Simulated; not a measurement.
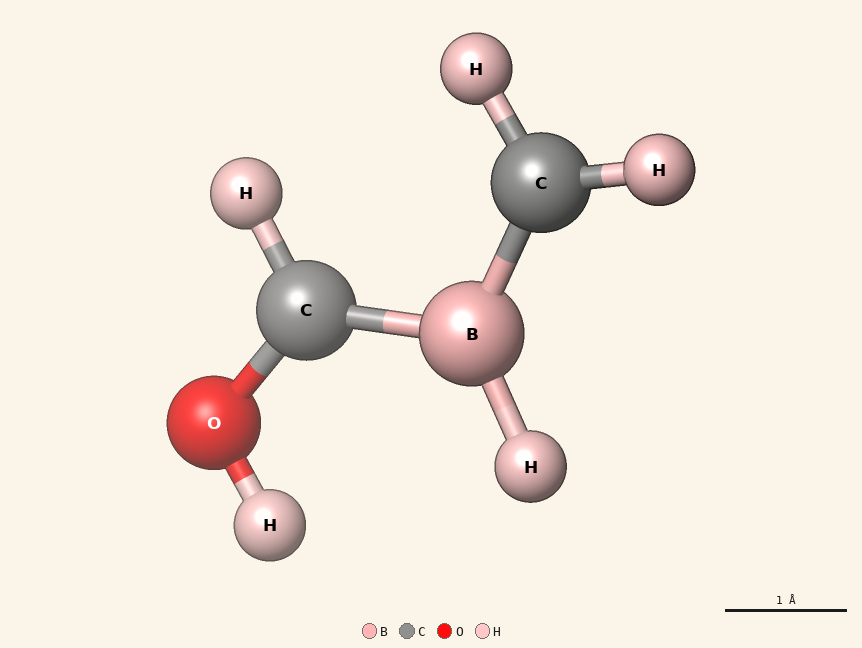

Distant atoms are faded towards the background colour. The geometry was computed by an optimisation with PBE0-D4/def2-TZVP. No frequency run is at hand to confirm it as a minimum. Masses are those of the most abundant isotopes; constants are for the rigid equilibrium geometry.

Question: What kind of rotor is it, and what are its rotational constants in GHz?

Answer: An asymmetric top (Cs): A = 38.4, B = 4.22, C = 3.80 GHz. Ray's parameter κ is −0.98, close to the prolate limit.

Cost: the PBE0-D4/def2-TZVP run behind this (9 atoms in its input) took 28 s of wall time on 2 threads of Arm Neoverse V2. The host was shared with other jobs. The program was a development build.
